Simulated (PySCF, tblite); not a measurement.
# C₈H₅F₃O: changes of charge

Aim: compute the changes of charge of C₈H₅F₃O (`O=Cc1ccc(C(F)(F)F)cc1`).

Programs: tblite 0.8.0 and PySCF 2.14.0, with routines of our own; each step states its level. All values are computed. Atoms count from 0.

### 1 The starting structure

17 atoms, charge 0, multiplicity 1; geometry from: start built from the parent or by distance geometry.

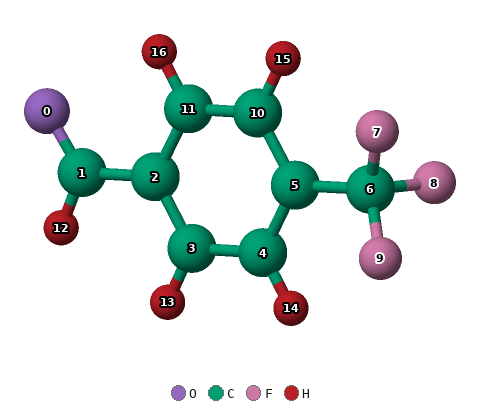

The starting geometry (oxygen purple, carbon teal, fluorine pink, hydrogen red).

### 2 Relaxing the molecule with GFN2-xTB

Job settings and geometry (Å):

```
{"job": {"kind": "relax", "xc": "GFN2-xTB", "basis": "xTB"}, "charge": 0, "multiplicity": 1}
O      3.674300     1.263000     0.039800
C      3.053600     0.230600    -0.202200
C      1.610900     0.112800    -0.092400
C      0.971300    -1.088200    -0.382300
C     -0.421300    -1.207800    -0.272100
C     -1.210900    -0.087500     0.044900
C     -2.702200    -0.199500     0.148500
F     -3.341600     0.972000    -0.092900
F     -3.093800    -0.600300     1.399800
F     -3.233600    -1.122400    -0.700000
C     -0.567000     1.130300     0.319900
C      0.822200     1.232100     0.249300
H      3.596200    -0.695000    -0.439000
H      1.565600    -1.982200    -0.636800
H     -0.903700    -2.144700    -0.488200
H     -1.151000     2.014300     0.621300
H      1.317000     2.196700     0.462600
```

The run is started by

```bash
$ OMP_NUM_THREADS=1 python redox_run.py task.json out
```

This one command runs all jobs of the session in turn.

The program printed:

```text
step      E/eV     max force
  0   -1031.70347    2.285
  1   -1031.77083    2.489
  2   -1031.82118    0.603
  3   -1031.83293    0.285
  4   -1031.84126    0.198
  5   -1031.84360    0.174
  6   -1031.84681    0.111
  7   -1031.84857    0.094
  8   -1031.85008    0.082
  9   -1031.85094    0.074
 10   -1031.85158    0.071
 11   -1031.85197    0.053
 12   -1031.85214    0.022
 13   -1031.85220    0.014
 14   -1031.85223    0.016
 15   -1031.85226    0.016
 16   -1031.85228    0.009
```

Relaxation path:

| step | energy from step 0 (eV) | largest force (eV/Å) |
| --- | --- | --- |
| 0 | 0.0000 | 2.2852 |
| 1 | -0.0674 | 2.4894 |
| 2 | -0.1177 | 0.6028 |
| 3 | -0.1295 | 0.2855 |
| 4 | -0.1378 | 0.1977 |
| 5 | -0.1401 | 0.1745 |
| 6 | -0.1433 | 0.1108 |
| 7 | -0.1451 | 0.0939 |
| 8 | -0.1466 | 0.0818 |
| 9 | -0.1475 | 0.0742 |
| 10 | -0.1481 | 0.0714 |
| 11 | -0.1485 | 0.0528 |
| 12 | -0.1487 | 0.0216 |
| 13 | -0.1487 | 0.0139 |
| 14 | -0.1488 | 0.0162 |
| 15 | -0.1488 | 0.0163 |
| 16 | -0.1488 | 0.0095 |

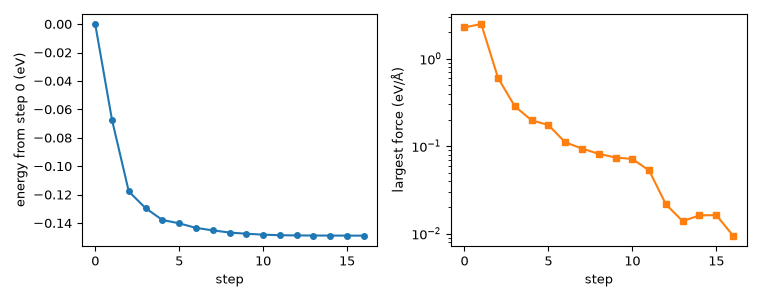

Energy and largest force along the relaxation.

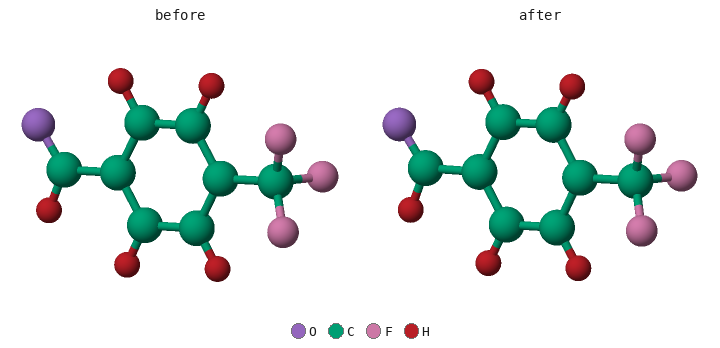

The geometry before (left) and after (right).

Distances of close pairs at the start and the end, largest changes first:

| bond | before (Å) | after (Å) | change (Å) |
| --- | --- | --- | --- |
| O0–C1 | 1.229 | 1.202 | -0.027 |
| C11–H16 | 1.105 | 1.079 | -0.025 |
| C6–F8 | 1.371 | 1.347 | -0.024 |
| C3–H13 | 1.103 | 1.080 | -0.024 |
| C1–C2 | 1.452 | 1.475 | +0.023 |
| C10–H15 | 1.102 | 1.079 | -0.022 |
| C3–C4 | 1.402 | 1.382 | -0.021 |
| C6–F9 | 1.362 | 1.341 | -0.020 |

The end geometry stands in the next job.

### 3 Infrared spectrum with GFN2-xTB

Job settings and geometry (Å):

```
{"job": {"kind": "ir", "xc": "GFN2-xTB", "basis": "xTB"}, "charge": 0, "multiplicity": 1}
O      3.658106     1.256738     0.031326
C      3.043419     0.244958    -0.175003
C      1.576135     0.119645    -0.096731
C      0.951244    -1.096942    -0.363436
C     -0.424308    -1.201306    -0.288151
C     -1.176619    -0.083058     0.052621
C     -2.673222    -0.202399     0.156610
F     -3.303959     0.954340    -0.089271
F     -3.060141    -0.588907     1.387969
F     -3.180554    -1.105146    -0.695755
C     -0.565047     1.134201     0.329816
C      0.809629     1.232124     0.250842
H      3.557916    -0.696707    -0.447301
H      1.543211    -1.959307    -0.631163
H     -0.917788    -2.138553    -0.495252
H     -1.165781     1.990174     0.596736
H      1.313763     2.164205     0.456325
```

The program printed:

```text
mode    cm-1     km/mol
  1       8.9      0.85
  2      62.1      6.97
  3     114.5      4.56
  4     135.8      6.44
  5     203.6      3.50
  6     215.6      1.75
  7     286.0     11.11
  8     347.4      2.95
  9     365.3      1.65
 10     370.7      4.06
 11     448.5      1.29
 12     495.2     19.00
 13     522.2      3.76
 14     551.6     13.19
 15     598.2      0.05
 16     628.1      3.17
 17     686.5      2.55
 18     718.8     31.42
 19     808.2     38.95
 20     844.2     50.07
 21     874.1      0.40
 22     917.5      0.25
 23     929.0      0.03
 24     933.8      0.18
 25     998.8     27.56
 26    1035.8    304.38
 27    1069.9    177.56
 28    1072.9    178.73
 29    1136.9      7.65
 30    1177.6     37.22
 31    1209.1    159.30
 32    1257.7     40.56
 33    1265.9     26.45
 34    1325.0      7.28
 35    1366.9     34.38
 36    1415.8      5.50
 37    1469.2     36.35
 38    1578.6      2.10
 39    1591.7     11.59
 40    1755.2    323.25
 41    2773.8    113.22
 42    3089.1      6.87
 43    3097.6      0.61
 44    3103.5      7.06
 45    3106.2      3.22
ZPE 286.884  H(298)-E 317.020  G(298)-E 190.685 kJ/mol  S 423.73 J/(mol K)
```

The strongest bands and the atoms that carry them (share of the mass-weighted mode):

| cm⁻¹ | km/mol | atoms |
| --- | --- | --- |
| 844 | 50.1 | C1 26 %, C10 21 %, C4 15 % |
| 1036 | 304.4 | C6 71 %, F8 18 % |
| 1070 | 177.6 | C6 51 %, F9 18 % |
| 1073 | 178.7 | C6 51 %, F7 18 % |
| 1209 | 159.3 | C2 25 %, H14 24 %, H15 23 % |
| 1258 | 40.6 | H16 19 %, H15 17 %, H14 13 %, C5 11 % |
| 1755 | 323.2 | C1 59 %, O0 39 % |
| 2774 | 113.2 | H12 94 % |

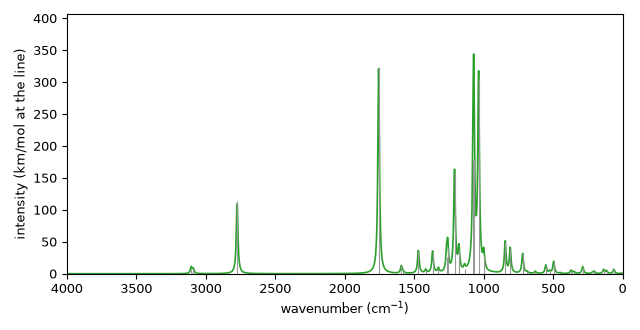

The infrared spectrum from these modes, unscaled. Lines are broadened to a width of 14 cm⁻¹ (Lorentzian).

### 4 Relaxing the molecule at PBE0-D3(BJ)/ma-def2-SVP

The job, as its differences from that of step 3:

```diff
@@ -1,2 +1,2 @@
-{"job": {"kind": "ir", "xc": "GFN2-xTB", "basis": "xTB"}, "charge": 0, "multiplicity": 1}
+{"job": {"xc": "PBE0", "basis": "ma-def2-SVP", "d3": "d3bj", "grid": 1, "kind": "geom"}, "charge": 0, "multiplicity": 1}
 O      3.658106     1.256738     0.031326
```

The program printed:

```text
step   0  E = -681.43293041  max force = 0.012952
step   1  E = -681.43401910  max force = 0.005325
step   2  E = -681.43406216  max force = 0.001594
step   3  E = -681.43408173  max force = 0.001488
step   4  E = -681.43407283  max force = 0.001294
step   5  E = -681.43409692  max force = 0.000525
step   6  E = -681.43410612  max force = 0.000354
optimisation converged
```

Wall time 4 min (1 thread of Arm Neoverse V1, shared host); peak memory 1.2 GiB.

The steps of the relaxation:

| step | energy from step 0 (eV) | largest force component (eV/Å) |
| --- | --- | --- |
| 0 | 0.0000 | 0.6660 |
| 1 | -0.0296 | 0.2738 |
| 2 | -0.0308 | 0.0820 |
| 3 | -0.0313 | 0.0765 |
| 4 | -0.0311 | 0.0665 |
| 5 | -0.0317 | 0.0270 |
| 6 | -0.0320 | 0.0182 |

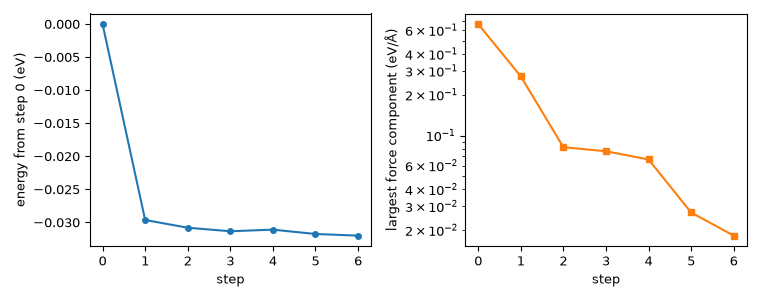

Energy and force, step by step.

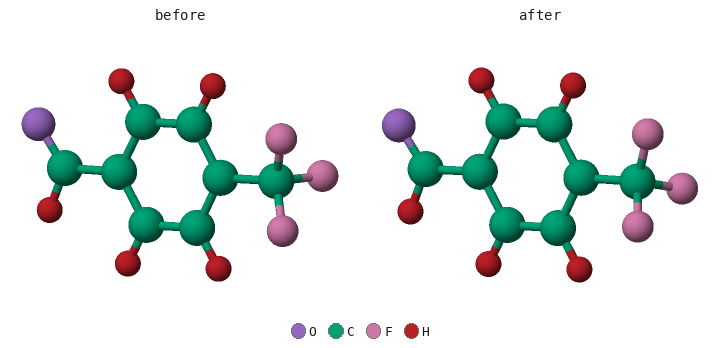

Before and after, at one scale.

Distances of close pairs at the start and the end, largest changes first:

| bond | before (Å) | after (Å) | change (Å) |
| --- | --- | --- | --- |
| C3–H13 | 1.080 | 1.094 | +0.014 |
| C11–H16 | 1.079 | 1.092 | +0.013 |
| C4–H14 | 1.079 | 1.092 | +0.012 |
| C1–H12 | 1.107 | 1.119 | +0.012 |
| C10–H15 | 1.079 | 1.091 | +0.012 |
| C10–C11 | 1.380 | 1.389 | +0.009 |
| C3–C4 | 1.382 | 1.390 | +0.009 |
| C5–C10 | 1.390 | 1.398 | +0.008 |

The final coordinates are the input of the step that follows.

| at the end point | value |
| --- | --- |
| point group (found at 0.08 Å tolerance) | C1 |
| rotational constants (GHz, main isotopes) | 2.688, 0.463, 0.424 |
| dipole moment (D) | 1.71 |

### 5 Single point (C₈H₅F₃O): wB97X-D3(BJ)/ma-def2-SVP

Geometry: PBE0-D3(BJ)/ma-def2-SVP.

Job settings and geometry (Å):

```
{"job": {"kind": "sp", "xc": "wB97X", "basis": "ma-def2-SVP", "d3": "d3bj", "grid": 2}, "charge": 0, "multiplicity": 1}
O      3.682562     1.230758     0.044442
C      3.054253     0.223134    -0.161638
C      1.577184     0.127798    -0.084690
C      0.947302    -1.091066    -0.356110
C     -0.437899    -1.193735    -0.292916
C     -1.193065    -0.068486     0.044746
C     -2.690105    -0.205953     0.153159
F     -3.306715     0.978531     0.171120
F     -3.036096    -0.850790     1.278109
F     -3.196966    -0.908318    -0.868011
C     -0.571543     1.152637     0.321218
C      0.812810     1.250034     0.253748
H      3.571966    -0.731221    -0.432488
H      1.550200    -1.964074    -0.621440
H     -0.934045    -2.141900    -0.508922
H     -1.176153     2.022657     0.581696
H      1.325039     2.192522     0.460162
```

The program printed:

```text
coarse grid: 16136 points
cycle   1  E = -681.9157883362  dE =  2.748e+00  |g| = 1.184e+00  |ddm| = 1.113e+01
cycle   2  E = -681.8126722565  dE =  1.031e-01  |g| = 1.504e+00  |ddm| = 1.154e+01
cycle   3  E = -682.2043477846  dE = -3.917e-01  |g| = 1.501e-01  |ddm| = 8.322e+00
cycle   4  E = -682.2081189780  dE = -3.771e-03  |g| = 7.663e-02  |ddm| = 4.665e-01
cycle   5  E = -682.2092640858  dE = -1.145e-03  |g| = 1.676e-02  |ddm| = 4.701e-01
cycle   6  E = -682.2093402985  dE = -7.621e-05  |g| = 4.991e-03  |ddm| = 8.980e-02
cycle   7  E = -682.2093526652  dE = -1.237e-05  |g| = 2.199e-03  |ddm| = 5.646e-02
cycle   8  E = -682.2093550612  dE = -2.396e-06  |g| = 7.724e-04  |ddm| = 2.379e-02
final grid: 162544 points
cycle   9  E = -682.3125115651  dE = -3.357e-05  |g| = 6.661e-03  |ddm| = 1.708e-01
cycle  10  E = -682.3125078863  dE =  3.679e-06  |g| = 8.229e-03  |ddm| = 4.358e-02
cycle  11  E = -682.3125195679  dE = -1.168e-05  |g| = 7.188e-04  |ddm| = 2.812e-02
cycle  12  E = -682.3125196613  dE = -9.337e-08  |g| = 2.726e-04  |ddm| = 2.842e-03
cycle  13  E = -682.3125196796  dE = -1.827e-08  |g| = 7.325e-05  |ddm| = 1.883e-03
cycle  14  E = -682.3125196816  dE = -2.040e-09  |g| = 2.565e-05  |ddm| = 3.081e-04
converged SCF energy = -682.3125196816
```

Wall time 39 s (1 thread of Arm Neoverse V1, shared host); peak memory 1.1 GiB.

The fields below are evaluated on a grid from the run's orbitals.

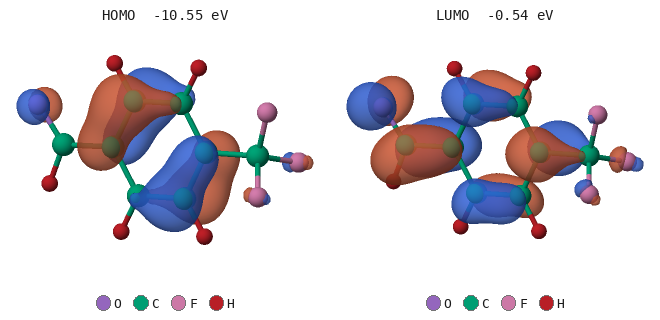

Frontier orbitals at wB97X/ma-def2-SVP; each surface holds 70 % of the orbital's density, blue and red mark the sign.

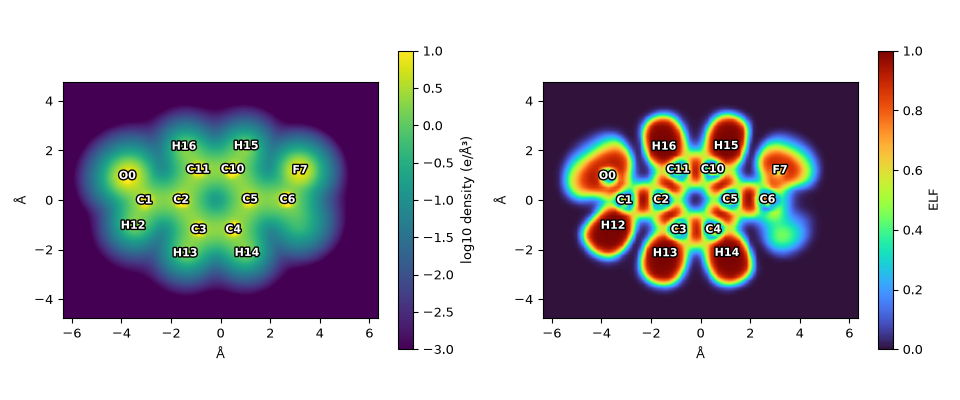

Density (left) and ELF (right) in a plane through or near 15 of the atoms.

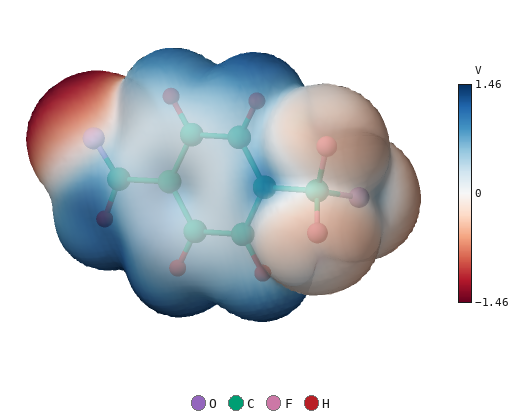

The potential that a unit positive charge feels on the 0.002 e/bohr³ surface, from -1.46 V near O0 to 1.44 V near H13.

### 6 Single point (C8H5F3O− (doublet)): wB97X-D3(BJ)/ma-def2-SVP

Geometry: PBE0-D3(BJ)/ma-def2-SVP, that of another charge or spin state.

The job, as its differences from that of step 5:

```diff
@@ -1,2 +1,2 @@
-{"job": {"kind": "sp", "xc": "wB97X", "basis": "ma-def2-SVP", "d3": "d3bj", "grid": 2}, "charge": 0, "multiplicity": 1}
+{"job": {"kind": "sp", "xc": "wB97X", "basis": "ma-def2-SVP", "d3": "d3bj", "grid": 2}, "charge": -1, "multiplicity": 2}
 O      3.682562     1.230758     0.044442
```

The program printed:

```text
final grid: 162544 points
cycle   1  E = -682.3288146233  dE = -1.719e-02  |g| = 1.409e-01  |ddm| = 2.714e+00
cycle   2  E = -682.3332872272  dE = -4.473e-03  |g| = 1.124e-01  |ddm| = 1.361e+00
cycle   3  E = -682.3393536541  dE = -6.066e-03  |g| = 1.585e-02  |ddm| = 6.862e-01
cycle   4  E = -682.3395395051  dE = -1.859e-04  |g| = 6.670e-03  |ddm| = 6.967e-02
cycle   5  E = -682.3396425073  dE = -1.030e-04  |g| = 3.998e-03  |ddm| = 1.457e-01
cycle   6  E = -682.3396759798  dE = -3.347e-05  |g| = 2.000e-03  |ddm| = 4.948e-02
cycle   7  E = -682.3396877002  dE = -1.172e-05  |g| = 1.237e-03  |ddm| = 2.283e-02
cycle   8  E = -682.3396931553  dE = -5.455e-06  |g| = 6.430e-04  |ddm| = 1.405e-02
cycle   9  E = -682.3396946281  dE = -1.473e-06  |g| = 3.584e-04  |ddm| = 6.738e-03
cycle  10  E = -682.3396950665  dE = -4.384e-07  |g| = 2.068e-04  |ddm| = 4.903e-03
cycle  11  E = -682.3396952444  dE = -1.779e-07  |g| = 9.447e-05  |ddm| = 6.157e-03
cycle  12  E = -682.3396952748  dE = -3.038e-08  |g| = 4.942e-05  |ddm| = 2.421e-03
cycle  13  E = -682.3396952816  dE = -6.832e-09  |g| = 2.646e-05  |ddm| = 1.242e-03
converged SCF energy = -682.3396952816
```

Run time: 63 s. Hardware: 1 thread of Arm Neoverse V1, shared host; peak memory 1.4 GiB.

### 7 Relaxing the molecule with GFN2-xTB

This step treats C₈H₅F₃O− (doublet), labelled `[O-][CH]c1ccc(C(F)(F)F)cc1` (the label fixes atoms and charge, not where charge and spin sit).

Job settings and geometry (Å):

```
{"job": {"kind": "relax", "xc": "GFN2-xTB", "basis": "xTB"}, "charge": -1, "multiplicity": 2}
O      3.698800     1.224600     0.039200
C      3.043500     0.231800    -0.184700
C      1.594600     0.120200    -0.081500
C      0.944800    -1.076400    -0.376700
C     -0.441100    -1.197600    -0.281600
C     -1.204100    -0.070200     0.036000
C     -2.689700    -0.200100     0.142200
F     -3.295300     0.987500     0.176100
F     -3.027100    -0.857600     1.276900
F     -3.206300    -0.911000    -0.862700
C     -0.578500     1.148700     0.314300
C      0.804400     1.243300     0.253600
H      3.560800    -0.728900    -0.415900
H      1.557600    -1.966000    -0.630300
H     -0.941500    -2.125000    -0.508400
H     -1.182500     2.024600     0.602700
H      1.326200     2.198700     0.463200
```

The program printed:

```text
step      E/eV     max force
  0   -1037.68749    3.323
  1   -1037.84147    2.852
  2   -1037.94075    0.490
  3   -1037.95525    0.312
  4   -1037.96392    0.199
  5   -1037.96704    0.121
  6   -1037.96876    0.101
  7   -1037.97022    0.116
  8   -1037.97104    0.072
  9   -1037.97149    0.038
 10   -1037.97175    0.032
 11   -1037.97197    0.042
 12   -1037.97215    0.033
 13   -1037.97226    0.021
 14   -1037.97232    0.020
 15   -1037.97236    0.018
 16   -1037.97240    0.015
 17   -1037.97243    0.014
 18   -1037.97246    0.014
 19   -1037.97249    0.016
 20   -1037.97252    0.017
 21   -1037.97255    0.014
 22   -1037.97257    0.011
 23   -1037.97259    0.011
 24   -1037.97261    0.012
 25   -1037.97262    0.013
 26   -1037.97264    0.011
 27   -1037.97265    0.008
```

The steps of the relaxation:

| step | energy from step 0 (eV) | largest force (eV/Å) |
| --- | --- | --- |
| 0 | 0.0000 | 3.3234 |
| 1 | -0.1540 | 2.8520 |
| 2 | -0.2533 | 0.4903 |
| 3 | -0.2678 | 0.3120 |
| 4 | -0.2764 | 0.1987 |
| 5 | -0.2795 | 0.1209 |
| 6 | -0.2813 | 0.1010 |
| 7 | -0.2827 | 0.1163 |
| 8 | -0.2835 | 0.0724 |
| 9 | -0.2840 | 0.0379 |
| 10 | -0.2843 | 0.0325 |
| 11 | -0.2845 | 0.0417 |
| 12 | -0.2847 | 0.0328 |
| 13 | -0.2848 | 0.0206 |
| 14 | -0.2848 | 0.0196 |
| 15 | -0.2849 | 0.0182 |
| 16 | -0.2849 | 0.0147 |
| 17 | -0.2849 | 0.0140 |
| 18 | -0.2850 | 0.0137 |
| 19 | -0.2850 | 0.0164 |
| 20 | -0.2850 | 0.0173 |
| 21 | -0.2851 | 0.0139 |
| 22 | -0.2851 | 0.0106 |
| 23 | -0.2851 | 0.0114 |
| 24 | -0.2851 | 0.0122 |
| 25 | -0.2851 | 0.0126 |
| 26 | -0.2851 | 0.0108 |
| 27 | -0.2852 | 0.0082 |

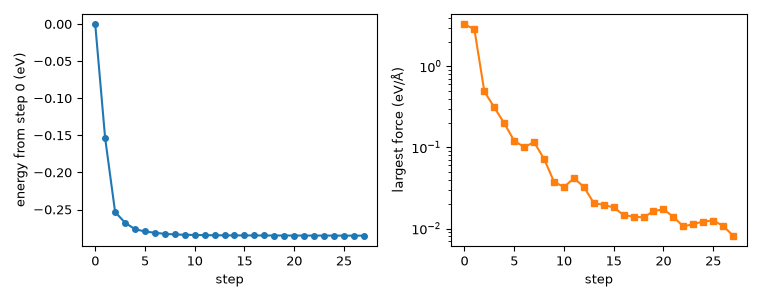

Energy and largest force along the relaxation.

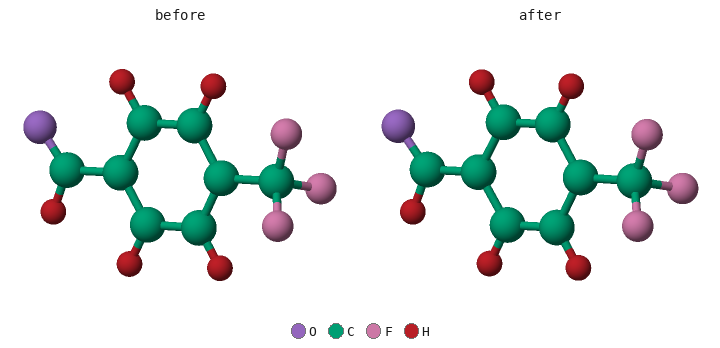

Before and after, at one scale.

Close pairs (by a distance rule), those that changed most:

| bond | before (Å) | after (Å) | change (Å) |
| --- | --- | --- | --- |
| C1–C2 | 1.457 | 1.412 | -0.045 |
| O0–C1 | 1.210 | 1.248 | +0.038 |
| C3–C4 | 1.394 | 1.361 | -0.033 |
| C5–C6 | 1.495 | 1.462 | -0.033 |
| C2–C3 | 1.393 | 1.426 | +0.033 |
| C6–F8 | 1.354 | 1.387 | +0.033 |
| C6–F9 | 1.335 | 1.365 | +0.031 |
| C11–H16 | 1.109 | 1.080 | -0.028 |

The next job starts from the end point, and lists it.

(Part 1 of 4 ends here.)
